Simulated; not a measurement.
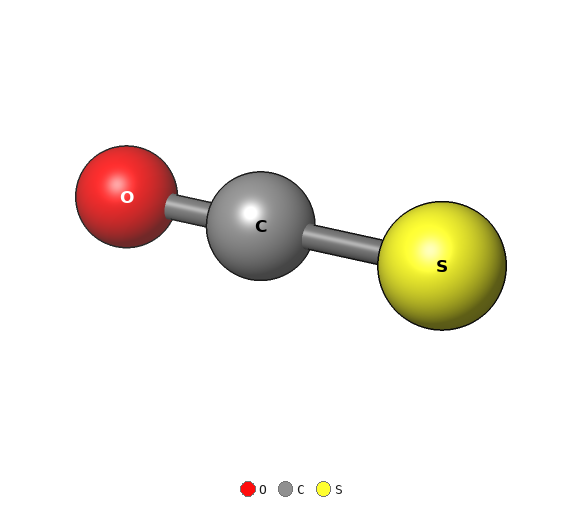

A ball-and-stick model of a molecule.

The geometry was computed by an optimisation with PBE0-D4/def2-TZVP. No frequency run is at hand to confirm it as a minimum.

Identify the structure.

The molecule is COS. This geometry has C∞v symmetry. All atoms lie on one line. Coordination: 1 C linear.

Run time: the PBE0-D4/def2-TZVP relaxation behind this (3 atoms in its input) needed 8.5 s of wall time on 2 threads of Arm Neoverse V1. The host was shared, so the time is rough. The program was a development build.
